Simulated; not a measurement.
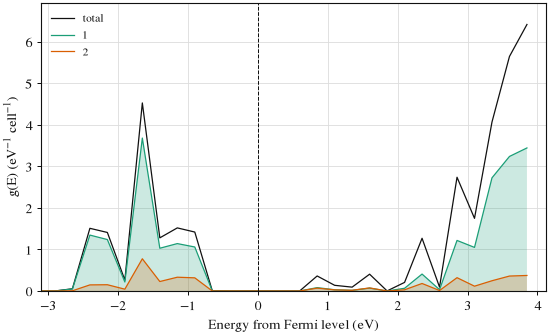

Density of states. Energies are counted from the Fermi level. The partial curves are projected on Löwdin-orthogonalised atomic shells.

Calculation on RbNbF3, space group Amm2 (No. 38), 5 atoms in the cell, a structure borrowed from another compound.

Method: DFT with r2SCAN, PAW plane waves, spin-orbit coupling, Ueff = 3.22 eV on Nb d, 4×4×4 k mesh.

Q: The numbered curves are projections. Which is which? The candidates: F, Nb.

A: 1 is Nb; 2 is F.

Q: Metal or insulator, going by the density of states?

A: There is a gap; over the k points computed it is 1.86 eV.

The run is magnetic, with a net spin moment of 3.0 μB a cell, so time reversal doesn't pair the spinor levels. The structure was built from a prototype or by substitution, so it need not be a known phase. The atoms aren't at rest in this cell (largest force 6.0 eV/Å), so the relaxed material can differ. The cell is at 16 GPa in this functional.

Run time: the run behind this (5 atoms in its input) needed 3.7 min of wall time on 2 threads (processor not recorded). The program was a development build.
